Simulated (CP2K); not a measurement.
**Near-edge X-ray absorption of 2-methylpyrimidine by TDDFT**

Where do the core excitations of 2-methylpyrimidine lie (C K edge), and which settings decide that?

Method: linear-response TDDFT with core-valence separation, all-electron GAPW, in CP2K 2026.2.

## 1. The structure

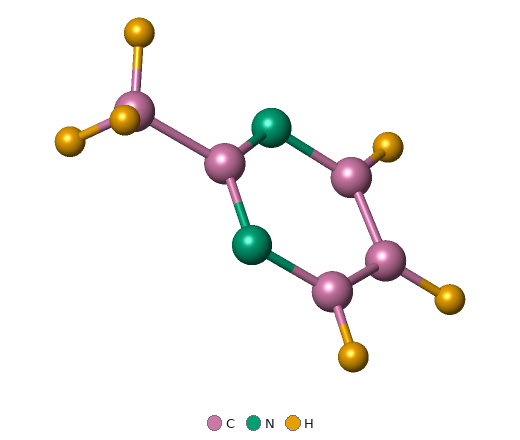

The starting structure, seen from a free direction (carbon pink, nitrogen teal, hydrogen orange).

Bond lengths: C1–C2 1.496 Å, C2–N3 1.347 Å, N3–C4 1.346 Å, C4–C5 1.374 Å, C5–C6 1.374 Å, C2–N7 1.347 Å, C6–N7 1.346 Å, C1–H8 1.094 Å, C1–H9 1.094 Å, C1–H10 1.094 Å, C4–H11 1.086 Å, C5–H12 1.080 Å, C6–H13 1.086 Å. Angles: C1–C2–N3 117.7°, C1–C2–N7 117.7°, N3–C2–N7 124.6°, C2–C1–H8 110.6°, C2–C1–H9 110.6°, C2–C1–H10 109.7°, H8–C1–H9 108.2°, H8–C1–H10 108.8°, H9–C1–H10 108.8°, C2–N3–C4 116.4°, N3–C4–C5 123.6°, N3–C4–H11 115.2°, C5–C4–H11 121.2°, C4–C5–C6 115.5°.

## 2. Relaxing the start structure

The start structure is a rough guess, built from the bonding pattern.

run.inp reads:

```
&GLOBAL
  PROJECT mol
  RUN_TYPE GEO_OPT
  PRINT_LEVEL LOW
  PREFERRED_DIAG_LIBRARY SCALAPACK
&END GLOBAL
&MOTION
  &GEO_OPT
    OPTIMIZER BFGS
    MAX_ITER 60
    MAX_FORCE 6.0E-4
    MAX_DR 6.0E-3
    RMS_DR 3.0E-3
  &END GEO_OPT
&END MOTION
&FORCE_EVAL
  &DFT
    BASIS_SET_FILE_NAME BASIS_MOLOPT_UZH
    POTENTIAL_FILE_NAME POTENTIAL_UZH
    CHARGE 0
    &MGRID
      CUTOFF 320
      REL_CUTOFF 40
    &END MGRID
    &SCF
      EPS_SCF 1.0E-6
      MAX_SCF 60
    &END SCF
    &XC
      &XC_FUNCTIONAL PBE
      &END XC_FUNCTIONAL
    &END XC
  &END DFT
  &SUBSYS
    &CELL
      ABC 13 13 13
      PERIODIC XYZ
    &END CELL
    &TOPOLOGY
      &CENTER_COORDINATES
      &END CENTER_COORDINATES
    &END TOPOLOGY
    &COORD
      C     2.212300   -0.199700    0.126100
      C     0.725700   -0.067900    0.019800
      N     0.217200    1.169600   -0.136500
      C    -1.124400    1.260800   -0.200900
      C    -1.964900    0.177700   -0.109100
      C    -1.346600   -1.038000    0.058400
      N    -0.010900   -1.190300    0.129700
      H     2.541300   -1.170900   -0.256000
      H     2.710900    0.583000   -0.453800
      H     2.516000   -0.110900    1.173100
      H    -1.514500    2.265700   -0.331800
      H    -3.039500    0.275500   -0.163100
      H    -1.922600   -1.954600    0.144200
    &END COORD
    &KIND C
      BASIS_SET TZV2P-MOLOPT-PBE-GTH-q4
      POTENTIAL GTH-PBE-q4
    &END KIND
    &KIND N
      BASIS_SET TZV2P-MOLOPT-PBE-GTH-q5
      POTENTIAL GTH-PBE-q5
    &END KIND
    &KIND H
      BASIS_SET TZV2P-MOLOPT-PBE-GTH-q1
      POTENTIAL GTH-PBE-q1
    &END KIND
  &END SUBSYS
&END FORCE_EVAL
```

Command:

```console
$ OMP_NUM_THREADS=2 cp2k.psmp -i run.inp -o run.out
```

Numbers of over 12 decimals in the logs are rounded to 6 here.

The program printed:

```text
 [... set-up and first SCF ...]
    17 DIIS/Diag.  0.69E-06    1.5     0.00000079       -51.8854821815  2.84E-14
  *** SCF run converged in    17 steps ***
  Electronic density on regular grids:        -36.0000000001       -0.0000000001
  Core density on regular grids:               35.9999999975       -0.0000000025
  Total charge density on r-space grids:       -0.0000000025
  Total charge density g-space grids:          -0.0000000025
  Overlap energy of the core charge distribution:               3.00198e-06
[...]
Total charge density on r-space grids:       -0.0000000023
  Total charge density g-space grids:          -0.0000000023
  Overlap energy of the core charge distribution:               2.46434e-06
  Self energy of the core charge distribution:               -124.791425
  Core Hamiltonian energy:                                     38.357559
  Hartree energy:                                              50.418642
  Exchange-correlation energy:                                -15.871738
  Total energy:                                               -51.886960
 ENERGY| Total FORCE_EVAL ( QS ) energy [hartree]            -51.886960
```

It took 4.5 min on 2 threads of Arm Neoverse V1, shared host; peak memory 1.2 GiB; 7.6 min of CPU time.

The optimisation converged. Bond lengths (Å): C1–C2 1.501, C2–N3 1.350, C2–N7 1.349, N3–C4 1.342, C4–C5 1.394, C5–C6 1.394, C6–N7 1.343, C–H 1.089 to 1.101.

## 3. C K edge, PBEh(45%), aug-cc-pVDZ

One atom of each bonding pattern is excited: C1 (bonded to C and 3 H), C2 (bonded to C and 2 N), C4 (bonded to C, N and H), counted 2 times and C5 (bonded to 2 C and H).

run.inp reads:

```
&GLOBAL
  PROJECT mol
  RUN_TYPE ENERGY
  PRINT_LEVEL LOW
  PREFERRED_DIAG_LIBRARY SCALAPACK
&END GLOBAL
&FORCE_EVAL
  &DFT
    BASIS_SET_FILE_NAME EMSL_BASIS_SETS
    POTENTIAL_FILE_NAME POTENTIAL
    AUTO_BASIS RI_XAS MEDIUM
    CHARGE 0
    &MGRID
      CUTOFF 300
      REL_CUTOFF 50
      NGRIDS 5
    &END MGRID
    &QS
      METHOD GAPW
    &END QS
    &POISSON
      PERIODIC NONE
      PSOLVER WAVELET
    &END POISSON
    &SCF
      SCF_GUESS ATOMIC
      EPS_SCF 1.0E-07
      MAX_SCF 60
    &END SCF
    &XC
      &XC_FUNCTIONAL
        &HYB_GGA_XC_PBEH
          _BETA 0.45
        &END HYB_GGA_XC_PBEH
      &END XC_FUNCTIONAL
      &HF
        FRACTION 0.45
        &MEMORY
          MAX_MEMORY 4800
        &END MEMORY
      &END HF
    &END XC
    &XAS_TDP
      &DONOR_STATES
        DEFINE_EXCITED BY_INDEX
        ATOM_LIST 1 2 4 5
        STATE_TYPES 1s 1s 1s 1s
        N_SEARCH 7
        LOCALIZE
      &END DONOR_STATES
      TAMM_DANCOFF T
      N_EXCITED 30
      GRID C 150 200
      &KERNEL
        RI_REGION 3
        &XC_FUNCTIONAL
          &HYB_GGA_XC_PBEH
            _BETA 0.45
          &END HYB_GGA_XC_PBEH
        &END XC_FUNCTIONAL
        &EXACT_EXCHANGE
          FRACTION 0.45
        &END EXACT_EXCHANGE
      &END KERNEL
    &END XAS_TDP
    &LOCALIZE
    &END LOCALIZE
  &END DFT
  &SUBSYS
    &CELL
      ABC 14 14 14
      PERIODIC NONE
    &END CELL
    &TOPOLOGY
      &CENTER_COORDINATES
      &END CENTER_COORDINATES
    &END TOPOLOGY
    &COORD
      C     2.214219   -0.179831    0.109537
      C     0.721889   -0.058776    0.002950
      N     0.207086    1.177653   -0.164335
      C    -1.130999    1.270831   -0.203385
      C    -1.964458    0.159992   -0.085189
      C    -1.329846   -1.072790    0.061587
      N     0.006275   -1.197007    0.107591
      H     2.546432   -1.161747   -0.244634
      H     2.709660    0.622983   -0.446896
      H     2.512330   -0.088449    1.165485
      H    -1.539615    2.276343   -0.334925
      H    -3.048861    0.250057   -0.113588
      H    -1.904113   -1.999258    0.145802
    &END COORD
    &KIND C
      BASIS_SET aug-cc-pVDZ
      POTENTIAL ALL
    &END KIND
    &KIND N
      BASIS_SET aug-cc-pVDZ
      POTENTIAL ALL
    &END KIND
    &KIND H
      BASIS_SET aug-cc-pVDZ
      POTENTIAL ALL
    &END KIND
  &END SUBSYS
&END FORCE_EVAL
```

The program printed:

```text
[banner, memory and clock lines left out]
 [... set-up lines ...]
 [... banner ...]
 TOTAL NUMBERS AND MAXIMUM NUMBERS
  Total number of            - Atomic kinds:                                   3
                             - Atoms:                                         13
                             - Shell sets:                                    86
                             - Shells:                                        93
                             - Primitive Cartesian functions:                161
                             - Cartesian basis functions:                    229
                             - Spherical basis functions:                    215
  Maximum angular momentum of the orbital basis functions:                     2
 SCF PARAMETERS         Density guess:                                    ATOMIC
                        max_scf:                                              60
                        max_scf_history:                                       0
                        max_diis:                                              4
                        eps_scf:                                        1.00E-07
                        eps_scf_history:                                0.00E+00
                        eps_diis:                                       1.00E-01
                        eps_eigval:                                     1.00E-05
                        level_shift [a.u.]:                             0.000000
                        Mixing method:                           DIRECT_P_MIXING
                        No outer SCF
 Extrapolation method: initial_guess
 Number of electrons:                                                         50
 Number of occupied orbitals:                                                 25
 Number of molecular orbitals:                                                25
 Number of orbital functions:                                                215
 Number of independent orbital functions:                                    215
 SCF WAVEFUNCTION OPTIMIZATION
  Step     Update method      Time    Convergence         Total energy    Change
     1 P_Mix/Diag. 0.40E+00   23.5     1.20869537      -305.4940756478 -3.05E+02
     2 P_Mix/Diag. 0.40E+00    4.7     0.68939624      -304.3738060673  1.12E+00
     3 P_Mix/Diag. 0.40E+00    4.7     0.39775734      -303.8649240695  5.09E-01
     4 P_Mix/Diag. 0.40E+00    4.7     0.22881750      -303.6219835081  2.43E-01
     5 P_Mix/Diag. 0.40E+00    4.6     0.13155098      -303.4994140094  1.23E-01
     6 P_Mix/Diag. 0.40E+00    4.6     0.07539794      -303.4344752605  6.49E-02
     7 DIIS/Diag.  0.28E-02    4.6     0.07347448      -303.3987119454  3.58E-02
     8 DIIS/Diag.  0.25E-03    4.7     0.00045985      -303.3498723667  4.88E-02
     9 DIIS/Diag.  0.91E-04    4.6     0.00034407      -303.3498726971 -3.30E-07
    10 DIIS/Diag.  0.76E-04    4.6     0.00030283      -303.3498727314 -3.43E-08
    11 DIIS/Diag.  0.18E-04    4.7     0.00006786      -303.3498727505 -1.91E-08
    12 DIIS/Diag.  0.77E-05    4.6     0.00000589      -303.3498727518 -1.29E-09
    13 DIIS/Diag.  0.58E-05    4.6     0.00000466      -303.3498727519 -7.04E-11
    14 DIIS/Diag.  0.13E-05    4.6     0.00000155      -303.3498727519 -2.50E-11
    15 DIIS/Diag.  0.82E-06    4.6     0.00000070      -303.3498727519 -2.61E-12
    16 DIIS/Diag.  0.25E-06    4.5     0.00000040      -303.3498727519 -1.42E-12
    17 DIIS/Diag.  0.86E-07    4.5     0.00000019      -303.3498727519  2.27E-13
    18 DIIS/Diag.  0.81E-07    4.6     0.00000007      -303.3498727519 -1.14E-13
  *** SCF run converged in    18 steps ***
  Electronic density on regular grids:        -36.9319401312       13.0680598688
  Core density on regular grids:               50.0000000000       -0.0000000000
  Hard and soft densities (Lebedev):         -262.2590717902     -249.1910115370
  Total Rho_soft + Rho1_hard - Rho1_soft      -50.0000003844
  Total charge density (r-space):              -0.0000003844
  Total Rho_soft + Rho0_soft (g-space):        -0.0000004547
  Overlap energy of the core charge distribution:               8.68884e-06
  Self energy of the core charge distribution:               -249.625730
  Core Hamiltonian energy:                                    -48.696371
  Hartree energy:                                              95.947311
  Exchange-correlation energy:                                 -9.729159
  Hartree-Fock Exchange energy:                               -18.547766
  GAPW| Exc from hard and soft atomic rho1:                   -14.535923
  GAPW| local Eh = 1 center integrals:                        -58.162242
  Total energy:                                              -303.349873
  !===========================================================================!
  !                              XAS TDP                                      !
  !    Starting TDDFPT driven X-rays absorption spectroscopy calculations     !
  !===========================================================================!
  # Create and initialize the XAS_TDP environment
 LOCALIZE| The spread relative to a set of orbitals is computed
 LOCALIZE| Orbitals to be localized: Those with index between          1 and        7
 LOCALIZE| Spread defined by the Berry phase operator
 LOCALIZE| Optimal unitary transformation generated by Jacobi algorithm
  XAS_TDP| Reference calculation: Restricted Closed-Shell Kohn-Sham
  XAS_TDP| Tamm-Dancoff Approximation (TDA): On
  XAS_TDP| Transition Dipole Representation: VELOCITY
  XAS_TDP| EPS_PGF_XAS: 1.0E-05 (= EPS_PGF_ORB)
  XAS_TDP| EPS_FILTER: 1.0E-10
  XAS_TDP| Radial Grid(s) Info: Kind,  na,  nr
                                   C, 150, 200
  XAS_TDP| RI Region's Radius:  3.00 Ang
  XAS_TDP| XC Kernel Functional(s) used for the kernel:
 [... set-up lines ...]
  XAS_TDP| Exact Exchange Kernel: Yes
  EXACT_EXCHANGE| Scale: 0.450
  EXACT_EXCHANGE| Potential : Coulomb
  EXACT_EXCHANGE| EPS_SCREENING: 1.0E-08
  XAS_TDP| Overlap matrix occupation:  1.00
  # Localizing core orbitals for better identification
    Spread Functional     sum_in -w_i ln(|z_in|^2)    sum_in w_i(1-|z_in|^2)
                          sum_in w_i(1-|z_in|^2)/n
    Initial Spread (Berry) :                 0.8404503698        0.8390648977
                                             0.1198664140
    Localization by iterative Jacobi rotation
    Localization  for spin   1 converged in      2 iterations
    Spread Functional     sum_in -w_i ln(|z_in|^2)    sum_in w_i(1-|z_in|^2)
                          sum_in w_i(1-|z_in|^2)/n
    Total Spread (Berry) :                   0.6339728770        0.6334232413
                                             0.0904890345
  # Diagonalize localized MOs wrt the KS matrix in the subspace of each excited
    atom for better donor state identification.
  # Assign the relevant subset of the    7  lowest energy MOs to excited atoms
                    Associated    Associated        Distance to   MO spread (Ang^2)
  Spin  MO index    atom index     atom kind    MO center (Ang)   -w_i ln(|z_ij|^2)
     1         3             2             C          5.895E-05           2.756E-02
     1         5             4             C          6.179E-05           2.756E-02
     1         6             5             C          1.618E-05           2.758E-02
     1         7             1             C          1.127E-05           2.757E-02
  # Integrating the xc kernel on the atomic grids ...
      Excited atom, natoms in RI_REGION:
                 1                    7
                 2                   10
                 4                    8
                 5                    9
  # Computing the RI 3-center Coulomb integrals ...
  # Computing the RI 3-center Exchange integrals for batch    1(/   2) of 2 atoms of kind: C
  # Start of calculations for donor state of type 1s for atom   2 of kind C
    The following localized MO(s) have been associated with the donor state(s)
    based on the overlap with the components of a minimal STO basis:
                                             Spin   MO index     overlap(sum)
                                                1          3          0.99767
    The next best overlap for spin 1 is 0.00000 for MO with index    1
    Mulliken population analysis retricted to the associated MO(s) yields:
                                                  Spin  MO index     charge
                                                     1         3      0.998
    Calculations done:
    First singlet XAS excitation energy (eV):                282.260127
  # Start of calculations for donor state of type 1s for atom   4 of kind C
    The following localized MO(s) have been associated with the donor state(s)
    based on the overlap with the components of a minimal STO basis:
                                             Spin   MO index     overlap(sum)
                                                1          5          0.98668
    The next best overlap for spin 1 is 0.00000 for MO with index    1
    Mulliken population analysis retricted to the associated MO(s) yields:
                                                  Spin  MO index     charge
                                                     1         5      0.986
    Calculations done:
    First singlet XAS excitation energy (eV):                281.499760
  # Computing the RI 3-center Exchange integrals for batch    2(/   2) of 2 atoms of kind: C
  # Start of calculations for donor state of type 1s for atom   1 of kind C
    The following localized MO(s) have been associated with the donor state(s)
    based on the overlap with the components of a minimal STO basis:
                                             Spin   MO index     overlap(sum)
                                                1          7          0.98988
    The next best overlap for spin 1 is 0.00000 for MO with index    1
    Mulliken population analysis retricted to the associated MO(s) yields:
                                                  Spin  MO index     charge
                                                     1         7      0.989
    Calculations done:
    First singlet XAS excitation energy (eV):                282.801245
  # Start of calculations for donor state of type 1s for atom   5 of kind C
    The following localized MO(s) have been associated with the donor state(s)
    based on the overlap with the components of a minimal STO basis:
                                             Spin   MO index     overlap(sum)
                                                1          6          0.98454
    The next best overlap for spin 1 is 0.00000 for MO with index    1
    Mulliken population analysis retricted to the associated MO(s) yields:
                                                  Spin  MO index     charge
                                                     1         6      0.984
    Calculations done:
    First singlet XAS excitation energy (eV):                281.541688
  !===========================================================================!
  !     End of TDDFPT driven X-rays absorption spectroscopy calculations      !
  !===========================================================================!
 ENERGY| Total FORCE_EVAL ( QS ) energy [hartree]           -303.349873
```

It took 2.1 min on 2 threads; peak memory 2.6 GiB.

215 basis functions. The leading line of an atom is its first one with 35 % of the strongest within 2.5 eV of its lowest line over the strength cut. The first lines with a strength over 0.0015, states within 0.01 eV together:

```csv
atom,energy (eV),states,"strength, one atom"
C1 (bonded to C and 3 H),283.90,1,0.0056
,284.76,1,0.0196
,284.77,1,0.0192
,285.53,1,0.0027
,285.95,1,0.0035
,286.13,1,0.0065
,286.38,1,0.0073
C2 (bonded to C and 2 N),282.26,1,0.0649
,287.86,1,0.0048
,288.87,1,0.0065
,288.95,1,0.0036
,289.10,1,0.0055
,289.25,1,0.0016
,289.54,1,0.0020
"C4 (bonded to C, N and H), 2 alike",281.50,1,0.0590
,285.53,1,0.0120
,286.58,1,0.0033
,287.09,1,0.0027
,287.32,1,0.0018
,288.20,1,0.0058
,288.24,1,0.0035
C5 (bonded to 2 C and H),281.54,1,0.0492
,284.32,1,0.0118
,285.63,1,0.0033
,285.96,1,0.0043
,286.33,1,0.0029
,286.71,1,0.0033
,287.02,1,0.0057
```

On this uncorrected scale the thresholds (GW2X ionisation energy less its shift, from the run below) lie at C1 285.7, C2 288.2, C4 287.6 and C5 286.5 eV; lines above them are discretised continuum.

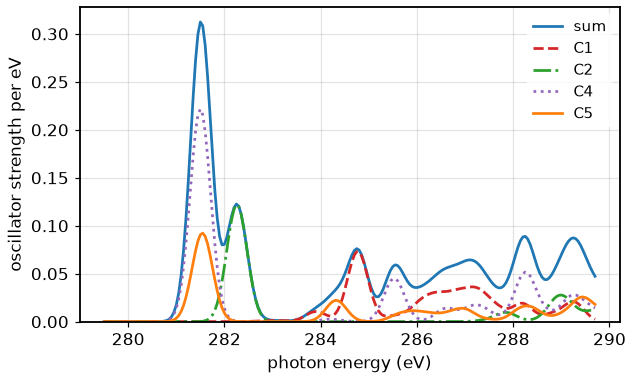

The C K spectrum of all atoms, Gaussian full width 0.5 eV.

(Continued in part 2 of 2.)

[Banner, clock and machine lines of the logs are left out without a mark of their own.]

[Logs are printed without paths, hosts, clocks, repeated set-up lines and the standing remarks that a program may print on its own settings, such as how far it seeks lower states.]

[Hosts, paths, dates, database ids (printed as entryN), source tags and the programs' standing remarks are cut or masked in the printed files.]
